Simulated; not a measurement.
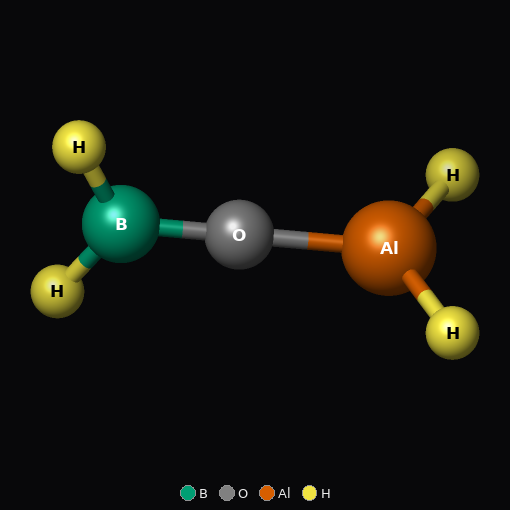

Every bond is drawn as one stick, whatever its order.

> Count the atoms of each element.

AlBH₄O, 7 atoms: 1 aluminium, 1 boron, 4 hydrogen and 1 oxygen.

> How many atoms are distinct by symmetry?

5: 1 B, 1 O, 1 Al, 2 H, 2 H.

> How many bonds of each kind are drawn?

2 B–H, 2 Al–H, 1 B–O, 1 Al–O. Sticks follow a distance rule.

The parts below concern this one geometry. Atoms keep their numbers from picture to picture. The computed structure is the end point of a PBE0-D4/def2-TZVP optimisation. No frequency run is at hand to confirm it as a minimum.

### Geometry

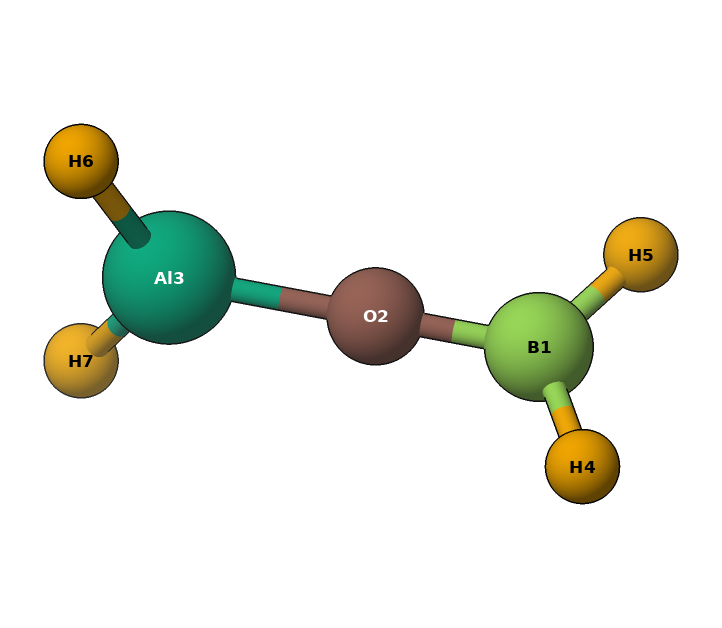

The atoms are numbered. No frequency run is at hand to confirm it as a minimum.

What are the angles O2–B1–H4, H4–B1–H5, B1–O2–Al3, O2–Al3–H6, H6–Al3–H7?

| angle | degrees |
| --- | --- |
| O2–B1–H4 | 119.6 |
| H4–B1–H5 | 120.9 |
| B1–O2–Al3 | 180.0 |
| O2–Al3–H6 | 117.1 |
| H6–Al3–H7 | 125.8 |

### Dipole moment

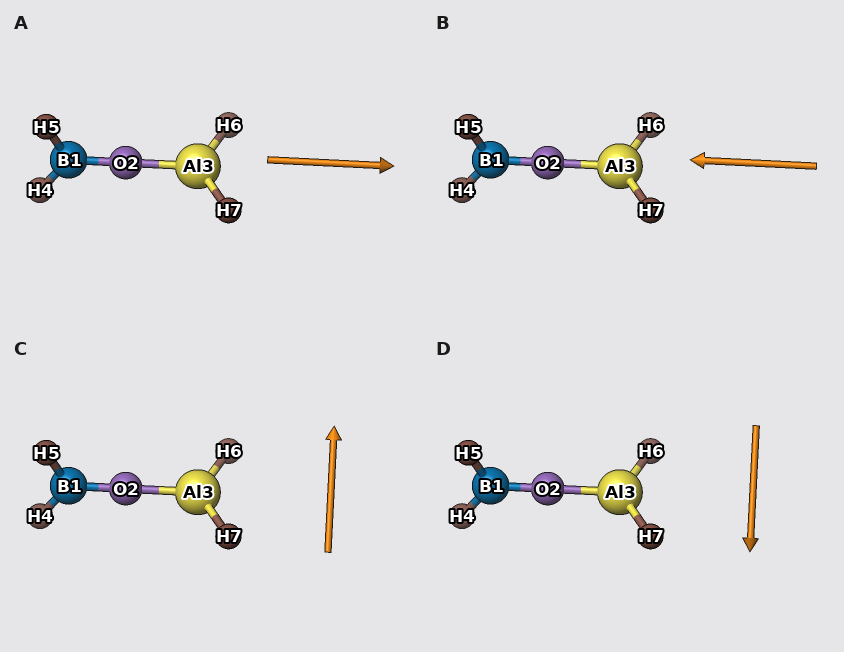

The same molecule four times, each with an arrow. No frequency run is at hand to confirm it as a minimum. Properties computed with RKS PBE0-D4/def2-TZVP.

> Which arrow points along the dipole moment, from the negative to the positive end?

A. The dipole moment is 1.09 D; it points from the side of H4, H5 to the side of H6, H7 (the outermost atoms at the two ends).

### Electronic properties

No frequency run is at hand to confirm it as a minimum. Properties computed with RKS PBE0-D4/def2-TZVPP.

Predict the main results.

- HOMO energy (Kohn–Sham orbital): −8.00 eV
- LUMO energy (Kohn–Sham orbital): −1.26 eV
- HOMO–LUMO gap: 6.74 eV
- dispersion correction: −7.3 kJ/mol

### Charges

The questions are on Mulliken charges. No frequency run is at hand to confirm it as a minimum. Level of theory: RKS PBE0-D4/def2-TZVP.

Give the Mulliken charges atom by atom.

| atom | value (e) |
| --- | --- |
| B1 | 0.12 |
| O2 | −0.26 |
| Al3 | 0.34 |
| H4 | −0.02 |
| H5 | −0.02 |
| H6 | −0.08 |
| H7 | −0.08 |

Mulliken values depend strongly on the basis set and can even reverse the polarity of a bond.

Wall times with 7 atoms in the input: PBE0-D4/def2-TZVPP, 3.4 s; PBE0-D4/def2-TZVP, 24 s. They ran on 2 threads of Intel Xeon Platinum 8259CL. Launch command: `dft run in.yaml --threads 2 --pin off --events-out ev --progress --plain --max-ram 4352MiB`. The times give a sense of scale, and aren't a controlled comparison. The hosts were shared, and the program was a development build.
